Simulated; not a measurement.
BH2F2: nudged elastic band

The run: nudged elastic band of BH2F2, multiplicity 2. Method and program: UKS B3LYP-D4/def2-SVP.

It belongs to a series of runs on one base structure; here: band between the two ends. Figures and captions count atoms from 1; the log counts them from 0 in places.

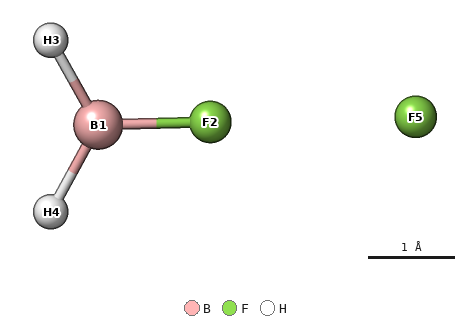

*The starting structure (ball-and-stick view, seen at a tilt; atoms are numbered from 1 in the order of the input).*

Bond lengths as drawn: B–F 1.32 Å and B–H 1.21 Å.

Summary

```tsv
quantity	value
outcome	converged
highest image above the start	0.000 eV
highest image above the end	0.069 eV
hardware	1 thread of Arm Neoverse V2, 24 GiB of memory available, shared host
wall time	5 min
peak memory	0.12 GiB
```

Whether the highest image is a saddle point, and of what order, was not checked.

Input
```yaml
crystal:
  periodic: [false, false, false]
  atoms:
    - { symbol: B, position_ang: [0.0, 0.0, -0.111109] }
    - { symbol: F, position_ang: [0.0, 0.0, 1.210594] }
    - { symbol: H, position_ang: [1.068693, 0.0, -0.670369] }
    - { symbol: H, position_ang: [-1.068693, 0.0, -0.670369] }
    - { symbol: F, position_ang: [0.0, 0.0, 3.631251] }
magnetization:
  spin_polarized: true
  initial_magnetization: 1
basis:
  gaussian: { orbitals: def2-SVP }
hamiltonian:
  xc: b3lyp
  dispersion: d4
neb:
  order_check: false
  images: 5
  f_tol: 0.05
  max_iterations: 60
  final_atoms:
    - { symbol: B, position_ang: [-0.11678376, -0.00389795, 0.04830042] }
    - { symbol: F, position_ang: [-0.74367212, -0.05616175, 1.21362259] }
    - { symbol: H, position_ang: [1.08705053, 0.01749758, 0.0438594] }
    - { symbol: H, position_ang: [-0.81094104, 0.01749758, -0.93818488] }
    - { symbol: F, position_ang: [0.58434638, 0.02506454, 3.02240048] }
  initial_path:
    images:
      - { positions_ang: [[0.0, 0.0, -0.111109], [0.0, 0.0, 1.210594], [1.068693, 0.0, -0.670369], [-1.068693, 0.0, -0.670369], [0.0, 0.0, 3.631251]] }
      - { positions_ang: [[0.0, 0.0, -0.0740728], [0.0, 0.0, 1.33039587], [1.055962, 0.0, -0.64524613], [-1.055962, 0.0, -0.64524613], [0.0, 0.0, 3.4241672]] }
      - { positions_ang: [[0.0, 0.0, -0.0370366], [0.0, 0.0, 1.45019773], [1.043231, 0.0, -0.62012327], [-1.043231, 0.0, -0.62012327], [0.0, 0.0, 3.2170834]] }
      - { positions_ang: [[0.0, 0.0, -4.0e-07], [0.0, 0.0, 1.5699996], [1.0305, 0.0, -0.5950004], [-1.0305, 0.0, -0.5950004], [0.0, 0.0, 3.0099996]] }
      - { positions_ang: [[-0.03892792, -0.00129932, 0.01609987], [-0.24789071, -0.01872058, 1.45120726], [1.04935018, 0.00583253, -0.38204713], [-0.95731368, 0.00583253, -0.70939523], [0.19478213, 0.00835485, 3.01413323]] }
      - { positions_ang: [[-0.07785584, -0.00259863, 0.03220014], [-0.49578142, -0.03744117, 1.33241493], [1.06820036, 0.01166505, -0.16909387], [-0.88412736, 0.01166505, -0.82379006], [0.38956425, 0.0167097, 3.01826685]] }
      - { positions_ang: [[-0.11678376, -0.00389795, 0.04830042], [-0.74367212, -0.05616175, 1.21362259], [1.08705053, 0.01749758, 0.0438594], [-0.81094104, 0.01749758, -0.93818488], [0.58434638, 0.02506454, 3.02240048]] }
```

Launched with:
```bash
dft run input.yaml --threads 1 --pin off --max-ram 2048MiB --backend cpu --events-out ev --progress --plain --runs-dir out
```

Log
```
Engine: dft, aarch64-unknown-linux-gnu
Functional definition: B3LYP
  parameter a0 = 0.2
  parameter ax = 0.72
  parameter ac = 0.81
  exchange = (1 - a0 - ax)*slater_x + ax*b88_x + a0*exact_x
  correlation = (1 - ac)*vwn_rpa_c + ac*lyp_c
548 factors; integrals over basis functions are off by at most 5.9e-4 eV
mean field evaluation 1: about -6125.5869 eV, gradient 3.6e1 eV
mean field evaluation 2: about -5767.2272 eV, gradient 1.3e2 eV
mean field evaluation 4: about -6134.0570 eV, gradient 2.0e1 eV
mean field evaluation 8: about -6135.3559 eV, gradient 1.9e0 eV
mean field evaluation 16: about -6135.3898 eV, gradient 4.3e-4 eV
mean field evaluation 32: about -6135.4738 eV, gradient 9.9e-6 eV
mean field -6135.47379158 eV, -225.4745030672 hartree, gradient 6.7e-8 eV, S^2 0.751000; 3 other end points of the search recorded, 0 dependent functions left out
the calculation of the forces begins
reference -6135.47396536 eV, -225.4745094535 hartree; 13, 12 occupied and 39, 40 virtual orbitals, 548 factors
549 factors; integrals over basis functions are off by at most 5.1e-4 eV
mean field evaluation 64: about -6135.5355 eV, gradient 2.5e-1 eV
mean field evaluation 96: about -6135.5248 eV, gradient 1.7e0 eV
mean field -6135.53621899 eV, -225.4767972321 hartree, gradient 5.2e-6 eV, S^2 0.751330; 4 other end points of the search recorded, 0 dependent functions left out
[... from here on the field's lines of each further geometry are left out, up to the last ...]
NEB iter   1: max|band force component| = 1.692e1 eV/Å  barrier→ = 3.6038 eV  barrier← = 3.6732 eV  Δτ_max = 0.2000 Å  (525 SCF iters)
NEB iter   2: max|band force component| = 8.330e0 eV/Å  barrier→ = 1.2856 eV  barrier← = 1.3551 eV  Δτ_max = 0.2000 Å  (251 SCF iters)
NEB iter   3: max|band force component| = 4.171e0 eV/Å  barrier→ = 0.6539 eV  barrier← = 0.7233 eV  Δτ_max = 0.1937 Å  (226 SCF iters)
NEB iter   4: max|band force component| = 2.478e0 eV/Å  barrier→ = 0.3656 eV  barrier← = 0.4351 eV  Δτ_max = 0.1515 Å  (334 SCF iters)
NEB iter   5: max|band force component| = 1.648e0 eV/Å  barrier→ = 0.1349 eV  barrier← = 0.2043 eV  Δτ_max = 0.1962 Å  (370 SCF iters)
NEB iter   6: max|band force component| = 1.408e0 eV/Å  barrier→ = 0.0993 eV  barrier← = 0.1688 eV  Δτ_max = 0.1601 Å  (412 SCF iters)
NEB iter   7: max|band force component| = 1.267e0 eV/Å  barrier→ = 0.1140 eV  barrier← = 0.1835 eV  Δτ_max = 0.1420 Å  (446 SCF iters)
NEB iter   8: max|band force component| = 3.833e-1 eV/Å  barrier→ = 0.0004 eV  barrier← = 0.0699 eV  CI = image 2  Δτ_max = 0.0877 Å  (488 SCF iters)
NEB iter   9: max|band force component| = 2.547e-1 eV/Å  barrier→ = -0.0081 eV  barrier← = 0.0614 eV  CI = image 1  Δτ_max = 0.2000 Å  (437 SCF iters)
NEB iter  10: max|band force component| = 8.057e-1 eV/Å  barrier→ = 0.0011 eV  barrier← = 0.0706 eV  CI = image 2  Δτ_max = 0.0803 Å  (438 SCF iters)
NEB iter  11: max|band force component| = 9.660e-1 eV/Å  barrier→ = 0.0261 eV  barrier← = 0.0955 eV  CI = image 2  Δτ_max = 0.0414 Å  (486 SCF iters)
NEB iter  12: max|band force component| = 7.262e-1 eV/Å  barrier→ = 0.0113 eV  barrier← = 0.0807 eV  CI = image 2  Δτ_max = 0.0826 Å  (451 SCF iters)
NEB iter  13: max|band force component| = 2.648e-1 eV/Å  barrier→ = -0.0032 eV  barrier← = 0.0663 eV  CI = image 1  Δτ_max = 0.0452 Å  (408 SCF iters)
NEB iter  14: max|band force component| = 1.186e-1 eV/Å  barrier→ = -0.0021 eV  barrier← = 0.0673 eV  CI = image 1  Δτ_max = 0.0224 Å  (458 SCF iters)
NEB iter  15: max|band force component| = 7.662e-2 eV/Å  barrier→ = -0.0014 eV  barrier← = 0.0681 eV  CI = image 1  Δτ_max = 0.0329 Å  (382 SCF iters)
NEB iter  16: max|band force component| = 7.500e-2 eV/Å  barrier→ = -0.0010 eV  barrier← = 0.0684 eV  CI = image 1  Δτ_max = 0.0165 Å  (452 SCF iters)
NEB iter  17: max|band force component| = 5.240e-1 eV/Å  barrier→ = -0.0007 eV  barrier← = 0.0687 eV  CI = image 1  Δτ_max = 0.0082 Å  (417 SCF iters)
NEB iter  18: max|band force component| = 1.576e-1 eV/Å  barrier→ = -0.0006 eV  barrier← = 0.0688 eV  CI = image 1  Δτ_max = 0.0165 Å  (481 SCF iters)
NEB iter  19: max|band force component| = 3.491e-1 eV/Å  barrier→ = -0.0003 eV  barrier← = 0.0692 eV  CI = image 1  Δτ_max = 0.0082 Å  (449 SCF iters)
NEB iter  20: max|band force component| = 2.156e-1 eV/Å  barrier→ = -0.0003 eV  barrier← = 0.0692 eV  CI = image 1  Δτ_max = 0.0165 Å  (394 SCF iters)
the calculation of the forces begins
reference -6135.52831648 eV, -225.4765068201 hartree; 13, 12 occupied and 39, 40 virtual orbitals, 548 factors
548 factors; integrals over basis functions are off by at most 5.9e-4 eV
mean field evaluation 1792: about -6135.4743 eV, gradient 2.1e-7 eV
mean field evaluation 1824: about -6135.4399 eV, gradient 1.1e-1 eV
mean field -6135.47425483 eV, -225.4745200914 hartree, gradient 2.1e-7 eV, S^2 0.750996; 5 other end points of the search recorded, 0 dependent functions left out
the calculation of the forces begins
reference -6135.47442861 eV, -225.4745264775 hartree; 13, 12 occupied and 39, 40 virtual orbitals, 548 factors
NEB iter  21: max|band force component| = 3.647e-2 eV/Å  barrier→ = -0.0002 eV  barrier← = 0.0692 eV  CI = image 1  Δτ_max = 0.0000 Å  (1017 SCF iters)
```

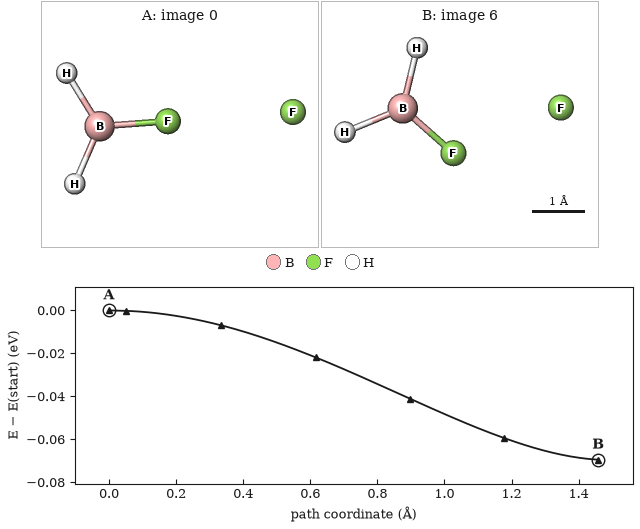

*Images of the last band (counted from 0; ball-and-stick, seen on its broad side) above the energy along the path; the line is a cubic interpolation that uses the forces.*

No image lies above both ends; the end is 0.069 eV below the start. The path is 1.46 Å long. The band converged in 21 iterations.

```
Total energy: -6135.52004964 eV, -225.4762030195 hartree
Atom 0 at    -0.007898    -0.000211    -0.116276 Å, force     0.009731     0.001090     0.020181 eV/Å
Atom 1 at    -0.026670    -0.003336     1.205053 Å, force    -0.013278    -0.000548     0.002177 eV/Å
Atom 2 at     1.069190     0.001275    -0.659128 Å, force     0.000535    -0.000298    -0.012881 eV/Å
Atom 3 at    -1.068839     0.001130    -0.690360 Å, force     0.000248    -0.000333    -0.006117 eV/Å
Atom 4 at     0.034217     0.001142     3.650710 Å, force     0.002764     0.000088    -0.003360 eV/Å
Dipole moment:     0.001011     0.000238    -0.158718 e Å
this run last wrote the band of iteration 21 to [file]
```

The last band as extended XYZ (Å, eV, eV/Å)
```
5
Properties=species:S:1:pos:R:3:forces:R:3 image=0 energy=-6135.51966
B     0.0000    0.0000   -0.1111    0.0000   0.0000   0.0168
F     0.0000    0.0000    1.2106    0.0000   0.0000  -0.0176
H     1.0687    0.0000   -0.6704    0.0030   0.0000  -0.0046
H    -1.0687    0.0000   -0.6704   -0.0030   0.0000  -0.0046
F     0.0000    0.0000    3.6313    0.0000   0.0000   0.0099
5
Properties=species:S:1:pos:R:3:forces:R:3 image=1 energy=-6135.51988
B    -0.0079   -0.0002   -0.1163    0.0097   0.0011   0.0202
F    -0.0267   -0.0033    1.2051   -0.0133  -0.0005   0.0022
H     1.0692    0.0013   -0.6591    0.0005  -0.0003  -0.0129
H    -1.0688    0.0011   -0.6904    0.0002  -0.0003  -0.0061
F     0.0342    0.0011    3.6507    0.0028   0.0001  -0.0034
5
Properties=species:S:1:pos:R:3:forces:R:3 image=2 energy=-6135.52661
B    -0.0419   -0.0045   -0.1008    0.0030  -0.0051  -0.0259
F    -0.1968   -0.0188    1.2110   -0.0107   0.0000   0.0241
H     1.0773   -0.0789   -0.5461   -0.0056   0.0031   0.0376
H    -1.0408    0.0811   -0.7712   -0.0052   0.0027  -0.0247
F     0.2022    0.0211    3.5971    0.0185  -0.0006  -0.0111
5
Properties=species:S:1:pos:R:3:forces:R:3 image=3 energy=-6135.54151
B    -0.0743   -0.0084   -0.0719    0.0066   0.0119  -0.0298
F    -0.3457   -0.0535    1.2207   -0.0420  -0.0051   0.0083
H     1.0810    0.0134   -0.4174    0.0021  -0.0024   0.0430
H    -1.0134    0.0094   -0.8304    0.0075  -0.0048   0.0054
F     0.3524    0.0391    3.4890    0.0257   0.0004  -0.0269
5
Properties=species:S:1:pos:R:3:forces:R:3 image=4 energy=-6135.56071
B    -0.0956   -0.0063   -0.0362    0.0128   0.0065   0.0350
F    -0.4865   -0.0544    1.2267   -0.0472  -0.0016  -0.0292
H     1.0866    0.0124   -0.2713   -0.0005  -0.0005   0.0268
H    -0.9627    0.0162   -0.8756    0.0092  -0.0042   0.0039
F     0.4582    0.0321    3.3465    0.0256  -0.0003  -0.0364
5
Properties=species:S:1:pos:R:3:forces:R:3 image=5 energy=-6135.57903
B    -0.1076   -0.0036    0.0056   -0.0020  -0.0067   0.0126
F    -0.6194   -0.0486    1.2248   -0.0285   0.0028  -0.0032
H     1.0906    0.0117   -0.1172    0.0026   0.0039   0.0263
H    -0.8933    0.0166   -0.9103    0.0095   0.0009  -0.0030
F     0.5298    0.0238    3.1872    0.0184  -0.0008  -0.0327
5
Properties=species:S:1:pos:R:3:forces:R:3 image=6 energy=-6135.58912
B    -0.1168   -0.0039    0.0483   -0.0060  -0.0015   0.0160
F    -0.7437   -0.0562    1.2136    0.0089   0.0033  -0.0161
H     1.0871    0.0175    0.0439   -0.0058   0.0013   0.0093
H    -0.8109    0.0175   -0.9382   -0.0002  -0.0015  -0.0037
F     0.5843    0.0251    3.0224    0.0031  -0.0015  -0.0055
```
